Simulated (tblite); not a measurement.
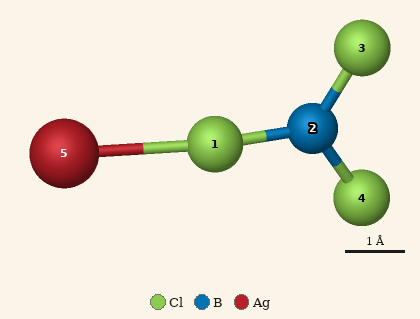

*The input geometry (ball-and-stick view, seen at a tilt; atoms are numbered from 1 in the order of the input). Sticks mark near contacts.*

Bond lengths as drawn: Ag–Cl 2.60 Å and B–Cl 1.71 to 1.75 Å.

**Geometry relaxation, with input and output: AgBCl3 (charge +1)**

- system: AgBCl3, charge +1
- method: GFN2-xTB geometry optimisation, gas phase (tblite 0.8.0)

**Output**
```
step      E/eV     max force
  0    -501.13625    1.284
  1    -501.18679    0.862
  2    -501.26696    0.590
  3    -501.28144    0.485
  4    -501.30260    0.353
  5    -501.30861    0.393
  6    -501.32257    0.342
  7    -501.32851    0.324
  8    -501.33224    0.161
  9    -501.33324    0.057
 10    -501.33335    0.029
 11    -501.33339    0.029
 12    -501.33346    0.030
 13    -501.33356    0.045
 14    -501.33371    0.053
 15    -501.33387    0.050
 16    -501.33405    0.056
 17    -501.33439    0.097
 18    -501.33531    0.201
 19    -501.33743    0.494
 20    -501.34029    0.462
 21    -501.34910    0.470
 22    -501.35410    0.175
 23    -501.35641    0.150
 24    -501.35700    0.130
 25    -501.35805    0.089
 26    -501.35883    0.053
 27    -501.35912    0.035
 28    -501.35923    0.020
 29    -501.35928    0.009
```

**Trajectory as extended XYZ (Å, eV, eV/Å), 30 frames, from step=0 to step=29**
```
5
Properties=species:S:1:pos:R:3:forces:R:3 step=0 energy=-501.13625
Cl   -0.8472   -1.5141   -0.0163   -0.5140  -0.8460  -0.0830
B    -0.0056    0.0108   -0.0345    0.9030   0.9130   0.0160
Cl   -0.8498    1.5023    0.0096   -0.0760  -0.4830  -0.0220
Cl    1.7444    0.0191   -0.0502   -0.7000  -0.2650  -0.0120
Ag   -2.1268   -3.7420   -0.4049    0.3880   0.6810   0.1010
5
Properties=species:S:1:pos:R:3:forces:R:3 step=1 energy=-501.18679
Cl   -0.8545   -1.5262   -0.0175   -0.3820  -0.6140  -0.0790
B     0.0073    0.0239   -0.0343    0.6250   0.5930   0.0130
Cl   -0.8509    1.4954    0.0093   -0.1280  -0.3760  -0.0180
Cl    1.7344    0.0153   -0.0504   -0.4880  -0.2610  -0.0120
Ag   -2.1213   -3.7323   -0.4035    0.3740   0.6570   0.0960
5
Properties=species:S:1:pos:R:3:forces:R:3 step=2 energy=-501.26696
Cl   -0.8775   -1.5632   -0.0222   -0.1150  -0.1580  -0.0530
B     0.0451    0.0599   -0.0335   -0.2600  -0.0110   0.0050
Cl   -0.8583    1.4728    0.0082   -0.2820  -0.0730  -0.0060
Cl    1.7049   -0.0002   -0.0511    0.3670  -0.2670  -0.0170
Ag   -2.0991   -3.6933   -0.3978    0.2900   0.5090   0.0710
5
Properties=species:S:1:pos:R:3:forces:R:3 step=3 energy=-501.28144
Cl   -0.8850   -1.5748   -0.0242   -0.0310  -0.0180  -0.0370
B     0.0499    0.0687   -0.0332   -0.3100  -0.1250   0.0000
Cl   -0.8647    1.4662    0.0079   -0.2880  -0.0240  -0.0030
Cl    1.7039   -0.0082   -0.0515    0.3910  -0.2520  -0.0150
Ag   -2.0891   -3.6758   -0.3953    0.2390   0.4190   0.0550
5
Properties=species:S:1:pos:R:3:forces:R:3 step=4 energy=-501.30260
Cl   -0.8990   -1.5958   -0.0286    0.1650   0.3120   0.0070
B     0.0517    0.0816   -0.0328   -0.1150  -0.2890  -0.0100
Cl   -0.8836    1.4535    0.0072   -0.2240  -0.0040   0.0000
Cl    1.7112   -0.0293   -0.0527    0.0820  -0.1800  -0.0080
Ag   -2.0652   -3.6338   -0.3894    0.0910   0.1610   0.0110
5
Properties=species:S:1:pos:R:3:forces:R:3 step=5 energy=-501.30861
Cl   -0.8985   -1.5939   -0.0292    0.1870   0.3450   0.0150
B     0.0487    0.0784   -0.0329   -0.0330  -0.2540  -0.0110
Cl   -0.8907    1.4517    0.0071   -0.1510  -0.0620  -0.0020
Cl    1.7153   -0.0359   -0.0531   -0.0680  -0.1450  -0.0050
Ag   -2.0598   -3.6243   -0.3883    0.0660   0.1160   0.0030
5
Properties=species:S:1:pos:R:3:forces:R:3 step=6 energy=-501.32257
Cl   -0.8898   -1.5763   -0.0297    0.1540   0.2770   0.0230
B     0.0387    0.0617   -0.0335    0.1000  -0.0710  -0.0080
Cl   -0.9104    1.4461    0.0068    0.0510  -0.2120  -0.0080
Cl    1.7232   -0.0542   -0.0539   -0.3380  -0.0510  -0.0010
Ag   -2.0467   -3.6012   -0.3860    0.0330   0.0570  -0.0060
5
Properties=species:S:1:pos:R:3:forces:R:3 step=7 energy=-501.32851
Cl   -0.8828   -1.5624   -0.0298    0.0870   0.1520   0.0250
B     0.0350    0.0515   -0.0340    0.1020   0.0350  -0.0060
Cl   -0.9210    1.4390    0.0064    0.1170  -0.2150  -0.0100
Cl    1.7220   -0.0659   -0.0545   -0.3240  -0.0040   0.0000
Ag   -2.0381   -3.5861   -0.3846    0.0190   0.0320  -0.0100
5
Properties=species:S:1:pos:R:3:forces:R:3 step=8 energy=-501.33224
Cl   -0.8778   -1.5525   -0.0296    0.0200   0.0300   0.0280
B     0.0352    0.0469   -0.0343    0.0300   0.0670  -0.0050
Cl   -0.9268    1.4298    0.0060    0.1030  -0.1240  -0.0080
Cl    1.7154   -0.0747   -0.0549   -0.1580   0.0210  -0.0020
Ag   -2.0309   -3.5735   -0.3836    0.0040   0.0070  -0.0130
5
Properties=species:S:1:pos:R:3:forces:R:3 step=9 energy=-501.33324
Cl   -0.8771   -1.5512   -0.0290   -0.0010  -0.0070   0.0280
B     0.0369    0.0484   -0.0345   -0.0290   0.0210  -0.0040
Cl   -0.9253    1.4257    0.0058    0.0450  -0.0340  -0.0060
Cl    1.7102   -0.0755   -0.0550   -0.0180   0.0150  -0.0040
Ag   -2.0297   -3.5714   -0.3836    0.0030   0.0050  -0.0140
5
Properties=species:S:1:pos:R:3:forces:R:3 step=10 energy=-501.33335
Cl   -0.8772   -1.5517   -0.0285   -0.0030  -0.0110   0.0270
B     0.0369    0.0493   -0.0345   -0.0240  -0.0050  -0.0040
Cl   -0.9235    1.4253    0.0057    0.0170  -0.0030  -0.0050
Cl    1.7093   -0.0743   -0.0550    0.0040   0.0080  -0.0050
Ag   -2.0304   -3.5726   -0.3840    0.0070   0.0110  -0.0130
5
Properties=species:S:1:pos:R:3:forces:R:3 step=11 energy=-501.33339
Cl   -0.8774   -1.5520   -0.0278   -0.0030  -0.0100   0.0270
B     0.0364    0.0495   -0.0346   -0.0110  -0.0160  -0.0040
Cl   -0.9226    1.4252    0.0056    0.0040   0.0100  -0.0050
Cl    1.7091   -0.0737   -0.0551    0.0040   0.0050  -0.0050
Ag   -2.0305   -3.5729   -0.3844    0.0070   0.0110  -0.0130
5
Properties=species:S:1:pos:R:3:forces:R:3 step=12 energy=-501.33346
Cl   -0.8775   -1.5525   -0.0261   -0.0030  -0.0070   0.0270
B     0.0353    0.0492   -0.0349    0.0120  -0.0270  -0.0030
Cl   -0.9213    1.4250    0.0052   -0.0130   0.0240  -0.0050
Cl    1.7088   -0.0730   -0.0554   -0.0020   0.0010  -0.0060
Ag   -2.0304   -3.5726   -0.3853    0.0060   0.0090  -0.0130
5
Properties=species:S:1:pos:R:3:forces:R:3 step=13 energy=-501.33356
Cl   -0.8776   -1.5532   -0.0229   -0.0010  -0.0030   0.0280
B     0.0339    0.0481   -0.0353    0.0350  -0.0290   0.0000
Cl   -0.9199    1.4250    0.0046   -0.0280   0.0330  -0.0060
Cl    1.7084   -0.0722   -0.0560   -0.0080  -0.0040  -0.0070
Ag   -2.0298   -3.5716   -0.3868    0.0020   0.0030  -0.0150
5
Properties=species:S:1:pos:R:3:forces:R:3 step=14 energy=-501.33371
Cl   -0.8777   -1.5542   -0.0172    0.0010   0.0050   0.0300
B     0.0321    0.0458   -0.0361    0.0510  -0.0150   0.0050
Cl   -0.9183    1.4254    0.0035   -0.0380   0.0290  -0.0080
Cl    1.7075   -0.0712   -0.0571   -0.0100  -0.0130  -0.0100
Ag   -2.0286   -3.5696   -0.3895   -0.0040  -0.0070  -0.0170
5
Properties=species:S:1:pos:R:3:forces:R:3 step=15 energy=-501.33387
Cl   -0.8778   -1.5552   -0.0103    0.0040   0.0130   0.0320
B     0.0308    0.0431   -0.0367    0.0470   0.0130   0.0110
Cl   -0.9171    1.4260    0.0020   -0.0380   0.0110  -0.0110
Cl    1.7063   -0.0704   -0.0585   -0.0020  -0.0210  -0.0120
Ag   -2.0272   -3.5673   -0.3928   -0.0100  -0.0180  -0.0200
5
Properties=species:S:1:pos:R:3:forces:R:3 step=16 energy=-501.33405
Cl   -0.8779   -1.5562   -0.0017    0.0050   0.0200   0.0340
B     0.0301    0.0405   -0.0373    0.0250   0.0480   0.0160
Cl   -0.9166    1.4267    0.0001   -0.0290  -0.0150  -0.0130
Cl    1.7050   -0.0701   -0.0604    0.0140  -0.0270  -0.0140
Ag   -2.0257   -3.5649   -0.3970   -0.0150  -0.0260  -0.0230
5
Properties=species:S:1:pos:R:3:forces:R:3 step=17 energy=-501.33439
Cl   -0.8780   -1.5574    0.0134    0.0070   0.0280   0.0370
B     0.0296    0.0374   -0.0379   -0.0130   0.0930   0.0230
Cl   -0.9163    1.4276   -0.0034   -0.0130  -0.0540  -0.0170
Cl    1.7032   -0.0702   -0.0639    0.0390  -0.0330  -0.0180
Ag   -2.0235   -3.5613   -0.4046   -0.0200  -0.0340  -0.0260
5
Properties=species:S:1:pos:R:3:forces:R:3 step=18 energy=-501.33531
Cl   -0.8784   -1.5604    0.0546    0.0080   0.0420   0.0430
B     0.0284    0.0309   -0.0388   -0.0900   0.1750   0.0390
Cl   -0.9163    1.4290   -0.0130    0.0180  -0.1290  -0.0240
Cl    1.6992   -0.0712   -0.0737    0.0890  -0.0450  -0.0260
Ag   -2.0179   -3.5523   -0.4254   -0.0260  -0.0440  -0.0330
5
Properties=species:S:1:pos:R:3:forces:R:3 step=19 energy=-501.33743
Cl   -0.8796   -1.5704    0.2083    0.0090   0.0790   0.0190
B     0.0228    0.0102   -0.0414   -0.3040   0.3740   0.1080
Cl   -0.9175    1.4310   -0.0496    0.0990  -0.3570  -0.0390
Cl    1.6857   -0.0776   -0.1107    0.2040  -0.0880  -0.0560
Ag   -1.9964   -3.5172   -0.5030   -0.0080  -0.0090  -0.0320
5
Properties=species:S:1:pos:R:3:forces:R:3 step=20 energy=-501.34029
Cl   -0.8792   -1.5687    0.2197    0.0080   0.0730   0.0300
B     0.0229    0.0112   -0.0403   -0.2980   0.3370   0.1040
Cl   -0.9229    1.4255   -0.0530    0.1060  -0.3160  -0.0380
Cl    1.6850   -0.0847   -0.1144    0.2040  -0.0650  -0.0560
Ag   -1.9907   -3.5072   -0.5084   -0.0190  -0.0300  -0.0390
5
Properties=species:S:1:pos:R:3:forces:R:3 step=21 energy=-501.34910
Cl   -0.8781   -1.5687    0.4197   -0.0090   0.0530  -0.0800
B     0.0136   -0.0031   -0.0368   -0.3430   0.2580   0.1920
Cl   -0.9486    1.3975   -0.1041    0.1750  -0.3360  -0.0440
Cl    1.6699   -0.1251   -0.1677    0.1530  -0.0190  -0.0820
Ag   -1.9418   -3.4246   -0.6076    0.0240   0.0450   0.0150
5
Properties=species:S:1:pos:R:3:forces:R:3 step=22 energy=-501.35410
Cl   -0.8752   -1.5560    0.3995   -0.0390  -0.0410   0.0320
B     0.0074    0.0109   -0.0284    0.0860  -0.1040   0.1110
Cl   -0.9616    1.3724   -0.1025    0.0160   0.1020  -0.0580
Cl    1.6760   -0.1453   -0.1680   -0.0380   0.0880  -0.0530
Ag   -1.9315   -3.4058   -0.5969   -0.0250  -0.0450  -0.0320
5
Properties=species:S:1:pos:R:3:forces:R:3 step=23 energy=-501.35641
Cl   -0.8768   -1.5616    0.4425   -0.0270  -0.0050  -0.0390
B     0.0055    0.0039   -0.0284    0.0040  -0.0400   0.1450
Cl   -0.9582    1.3747   -0.1131    0.0360  -0.0120  -0.0530
Cl    1.6710   -0.1432   -0.1786   -0.0200   0.0450  -0.0570
Ag   -1.9264   -3.3977   -0.6188    0.0080   0.0120   0.0040
5
Properties=species:S:1:pos:R:3:forces:R:3 step=24 energy=-501.35700
Cl   -0.8779   -1.5635    0.4291   -0.0190   0.0090  -0.0290
B     0.0061    0.0038   -0.0268   -0.0110  -0.0180   0.1280
Cl   -0.9530    1.3786   -0.1104    0.0190  -0.0220  -0.0450
Cl    1.6712   -0.1367   -0.1757    0.0060   0.0240  -0.0520
Ag   -1.9313   -3.4062   -0.6126    0.0040   0.0070  -0.0020
5
Properties=species:S:1:pos:R:3:forces:R:3 step=25 energy=-501.35805
Cl   -0.8798   -1.5653    0.4311   -0.0100   0.0170  -0.0250
B     0.0051    0.0024   -0.0196    0.0120  -0.0250   0.0850
Cl   -0.9481    1.3789   -0.1138   -0.0190  -0.0040  -0.0280
Cl    1.6703   -0.1317   -0.1793    0.0090  -0.0020  -0.0330
Ag   -1.9324   -3.4082   -0.6147    0.0090   0.0140   0.0010
5
Properties=species:S:1:pos:R:3:forces:R:3 step=26 energy=-501.35883
Cl   -0.8813   -1.5646    0.4396   -0.0050   0.0100  -0.0140
B     0.0047    0.0008   -0.0097    0.0320  -0.0320   0.0280
Cl   -0.9482    1.3757   -0.1200   -0.0310   0.0130  -0.0090
Cl    1.6696   -0.1320   -0.1861   -0.0080  -0.0100  -0.0100
Ag   -1.9298   -3.4037   -0.6202    0.0120   0.0180   0.0050
5
Properties=species:S:1:pos:R:3:forces:R:3 step=27 energy=-501.35912
Cl   -0.8817   -1.5631    0.4511   -0.0040   0.0010  -0.0080
B     0.0047   -0.0009   -0.0041    0.0230  -0.0260  -0.0010
Cl   -0.9516    1.3717   -0.1252   -0.0150   0.0110   0.0000
Cl    1.6686   -0.1360   -0.1918   -0.0160  -0.0040   0.0020
Ag   -1.9250   -3.3956   -0.6264    0.0120   0.0180   0.0070
5
Properties=species:S:1:pos:R:3:forces:R:3 step=28 energy=-501.35923
Cl   -0.8817   -1.5621    0.4591   -0.0030  -0.0040  -0.0040
B     0.0046   -0.0024   -0.0024    0.0070  -0.0170  -0.0080
Cl   -0.9543    1.3690   -0.1281    0.0000   0.0050   0.0020
Cl    1.6674   -0.1395   -0.1948   -0.0120   0.0020   0.0030
Ag   -1.9211   -3.3889   -0.6302    0.0090   0.0130   0.0060
5
Properties=species:S:1:pos:R:3:forces:R:3 step=29 energy=-501.35928
Cl   -0.8816   -1.5618    0.4648   -0.0030  -0.0040  -0.0020
B     0.0042   -0.0040   -0.0023   -0.0040  -0.0070  -0.0050
Cl   -0.9558    1.3673   -0.1297    0.0060   0.0010   0.0020
Cl    1.6663   -0.1417   -0.1964   -0.0040   0.0040   0.0010
Ag   -1.9180   -3.3837   -0.6328    0.0050   0.0070   0.0030
```

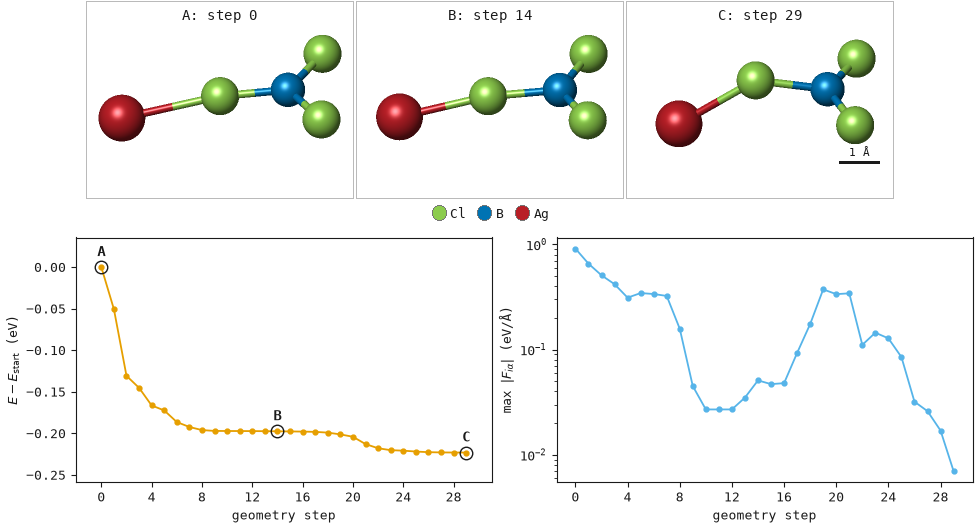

*Frames of the relaxation (ball-and-stick view, seen at a tilt) above the curves, on which the letters mark them (steps are counted from 0).*

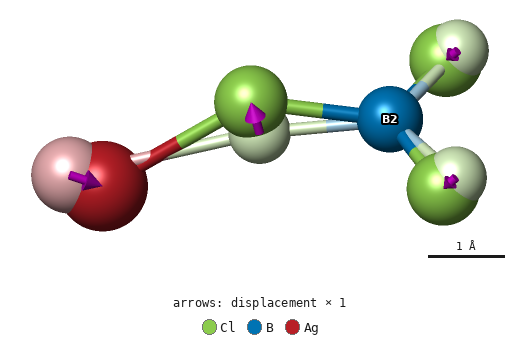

*Start (faint) and end (solid) with the displacements as pink arrows, at true length (ball-and-stick view, seen at a tilt). The two geometries are laid on each other by the best rigid fit.*

The atom that moves furthest after the best rigid fit is Cl1 (0.49 Å). By element the largest moves are Cl 0.49 Å, Ag 0.47 Å, B 0.03 Å. Among the contacts that change: Cl1–Ag5 2.598 → 2.366 Å, Cl1–B2 1.742 → 1.852 Å, B2–Cl4 1.750 → 1.679 Å, B2–Cl3 1.714 → 1.679 Å. Among the angles that change: B2–Cl1–Ag5 170.7° → 137.8°, Cl3–B2–Cl4 119.2° → 128.6°, Cl1–B2–Cl3 121.6° → 115.6°. Over 29 geometry steps the energy falls by 0.223 eV. The largest force component goes from 0.91 to 0.007 eV/Å. (Atoms are counted from 1 in the order of the input.)

The run was set up as follows.

**The input**
```
{"job": {"kind": "relax", "xc": "GFN2-xTB", "basis": "xTB"}, "charge": 1, "multiplicity": 1}
Cl    -0.847200    -1.514100    -0.016300
B     -0.005600     0.010800    -0.034500
Cl    -0.849800     1.502300     0.009600
Cl     1.744400     0.019100    -0.050200
Ag    -2.126800    -3.742000    -0.404900
```

The first line tells a small driver script what to run in tblite; the rest is the geometry in Å.

Command:
```bash
OMP_NUM_THREADS=1 python <driver script> task.json out
```

**Key numbers**

```json
{"quantity": "outcome", "value": "converged"}
{"quantity": "total energy", "value": "−501.3593 eV"}
{"quantity": "hardware", "value": "1 CPU thread, shared host"}
{"quantity": "peak memory", "value": "0.35 GiB"}
```

Cost: the GFN2-xTB geometry optimisation behind this (5 atoms in its input) needed 0.24 s of wall time on one thread of Arm Neoverse N1. The machine was shared with other jobs.
